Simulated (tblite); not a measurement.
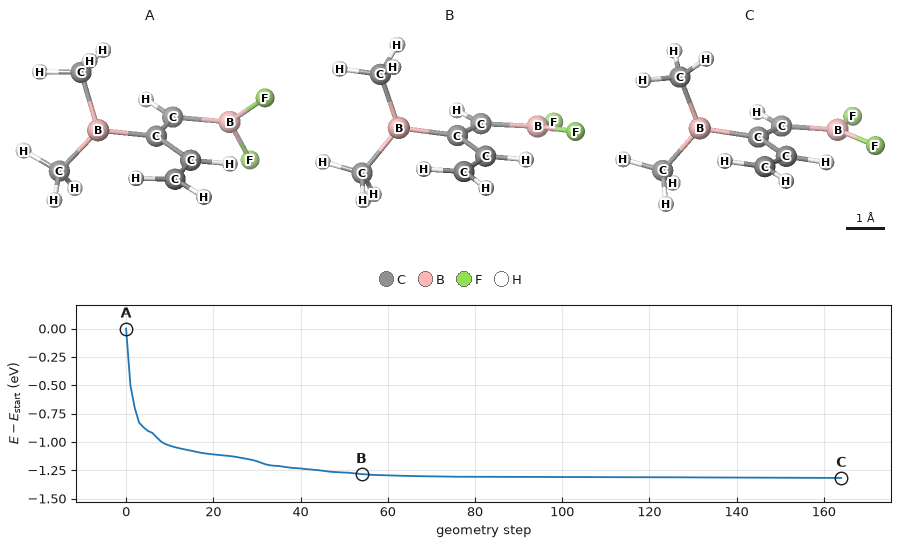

Frames of a relaxation of C6H10B2F2, marked on the history of the run. A ball-and-stick model, seen from a free direction.

Level of theory: GFN2-xTB geometry optimisation, gas phase (tblite). 

### Describe the path.

Over 164 geometry steps the energy falls by 1.317 eV. The largest move after the best rigid fit is that of an F atom, 1.32 Å. By element the largest moves are F 1.32 Å, H 1.03 Å, C 0.45 Å, B 0.32 Å. Among the contacts that change: B–F 1.450 → 1.327 Å, C–H 1.107 → 1.077 Å, C–H 1.116 → 1.088 Å, B–C 1.601 → 1.574 Å. Among the angles between lasting bonds that change: C–C–B 118.7° → 130.1°, C–B–F 116.8° → 127.3°, B–C–H 105.3° → 113.7°. Among other motions, groups turn about B–C by about 70°. From step 0 to 54: an F atom moves most (1.13 Å), energy −1.284 eV. From step 54 to 164: an H atom moves most (0.69 Å), energy −0.034 eV.

```json
{"step": "0", "E − E(0), eV": "0.0000"}
{"step": "1", "E − E(0), eV": "-0.5020"}
{"step": "2", "E − E(0), eV": "-0.7020"}
{"step": "3", "E − E(0), eV": "-0.8300"}
{"step": "4", "E − E(0), eV": "-0.8709"}
{"step": "5", "E − E(0), eV": "-0.9024"}
{"step": "6", "E − E(0), eV": "-0.9195"}
{"step": "7", "E − E(0), eV": "-0.9584"}
{"step": "8", "E − E(0), eV": "-0.9960"}
{"step": "9", "E − E(0), eV": "-1.0185"}
{"step": "10", "E − E(0), eV": "-1.0323"}
{"step": "18", "E − E(0), eV": "-1.1004"}
{"step": "26", "E − E(0), eV": "-1.1374"}
{"step": "34", "E − E(0), eV": "-1.2100"}
{"step": "42", "E − E(0), eV": "-1.2417"}
{"step": "51", "E − E(0), eV": "-1.2711"}
{"step": "59", "E − E(0), eV": "-1.2935"}
{"step": "67", "E − E(0), eV": "-1.3013"}
{"step": "75", "E − E(0), eV": "-1.3065"}
{"step": "83", "E − E(0), eV": "-1.3074"}
{"step": "91", "E − E(0), eV": "-1.3089"}
{"step": "99", "E − E(0), eV": "-1.3095"}
{"step": "107", "E − E(0), eV": "-1.3103"}
{"step": "115", "E − E(0), eV": "-1.3110"}
{"step": "123", "E − E(0), eV": "-1.3115"}
{"step": "132", "E − E(0), eV": "-1.3126"}
{"step": "140", "E − E(0), eV": "-1.3138"}
{"step": "148", "E − E(0), eV": "-1.3146"}
{"step": "156", "E − E(0), eV": "-1.3170"}
{"step": "164", "E − E(0), eV": "-1.3174"}
```

The GFN2-xTB geometry optimisation behind this (20 atoms in its input) took 2.3 s (wall time) on one thread of Arm Neoverse N1, with a peak memory of 0.18 GiB. The host was shared with other jobs, which can slow a run.
